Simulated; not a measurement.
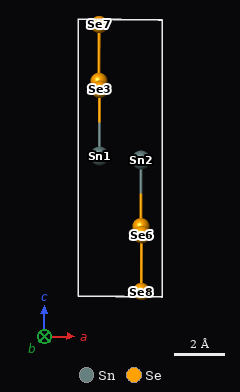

Solid SnSe3 (a generated structure, set up in P-1) (coarse preliminary run), before the relaxation. A ball-and-stick model of the cell of the calculation, seen along the b axis.

All numbers below come from DFT PBE, scalar-relativistic, plane waves, PAW.

Input
```yaml
crystal:
  lattice:
    - [3.4049458988, 0.0, 0.0]
    - [-0.2191717971, 5.5347216944, 0.0]
    - [-0.1210492714, -0.036637253, 11.2004992934]
  atoms:
    - { symbol: Sn, position: [0.2527155736, 0.7497719812, 0.5063183558] }
    - { symbol: Sn, position: [0.7472844264, 0.2502280188, 0.4936816442] }
    - { symbol: Se, position: [0.2542047283, 0.7552865469, 0.7472540583] }
    - { symbol: Se, position: [0.2462250954, 0.2569063457, 0.7757011023] }
    - { symbol: Se, position: [0.7457952717, 0.2447134531, 0.2527459417] }
    - { symbol: Se, position: [0.7537749046, 0.7430936543, 0.2242988977] }
    - { symbol: Se, position: [0.249625441, 0.2516717377, 0.9812288829] }
    - { symbol: Se, position: [0.750374559, 0.7483282623, 0.0187711171] }
basis:
  ecutwfc: 420
kpoints:
  mp_grid: { grid: [6, 4, 2] }
hamiltonian:
  xc: pbe
scf:
  occupations: { method: gaussian, width: 0.1 }
  lower_state_search: "off"
output:
  forces: true
  stress: true
  eigenvalues: true
relax:
  adjacent_minimum: "off"
  f_tol: 0.04
  max_steps: 70
  cell: { stress_tol: 0.4 }
```

Command:
```bash
dft run input.yaml --threads 1 --pin off --max-ram 2560MiB --backend cpu --events-out ev --progress --plain --runs-dir out
```

Predict the outcome.

After 3 accepted moves (5 points after the start) the energy has fallen by 15.4 meV per cell of the calculation. The largest force component goes from 0.2 to 0.032 eV/Å. The pressure goes from −0.52 to 0.00 GPa. The line search rejected the trial step at point 3 of the run. The SCF was repeated once at an unchanged geometry on a basis and grid sized afresh for the cell, which shifted the energy by 0.1 meV per cell of the calculation at most. The largest moves relative to the cell, 0.030 Å, are those of Se3 and Se5. Se3 goes along [−3 −3 −1]. Largest moves by element: Se 0.030 Å, Sn 0.005 Å. The drawn cell changes as follows: a 3.405 → 3.368 Å (−1.1 %), b 5.539 → 5.571 Å (+0.6 %), c 11.201 → 11.225 Å (+0.2 %), β 90.6° → 90.2°, γ 92.3° → 93.0°; the volume changes by −0.4 %. Near-neighbour distances that change, for instance: Se4–Se7 2.302 → 2.277 Å, Se3–Se4 2.797 → 2.820 Å, Se3–Se4 (another image) 2.779 → 2.793 Å, Sn1–Se3 2.699 → 2.684 Å. The space group stays P-1 (No. 2). Cost: 2.6 min on 1 thread of Arm Neoverse V1, on a shared host, peak memory 0.64 GiB.

The structure at the end:

```xyz
8
Lattice="3.3674 -0.0230 0.0132 -0.2542 5.5652 0.0035 -0.0759 -0.0272 11.2245" Properties=species:S:1:pos:R:3 pbc="T T T"
Sn    0.6189    4.1535    5.6934
Sn    2.4184    1.3614    5.5478
Se    0.5926    4.1562    8.3778
Se    0.7136    1.3865    8.7189
Se    2.4447    1.3587    2.8634
Se    2.3237    4.1284    2.5223
Se    0.7059    1.3618   10.9955
Se    2.3314    4.1531    0.2456
```

The end point in the same view:

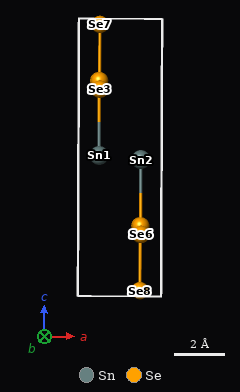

Limits of the set-up: layers or molecules are held without a dispersion correction, so their spacing is unreliable.
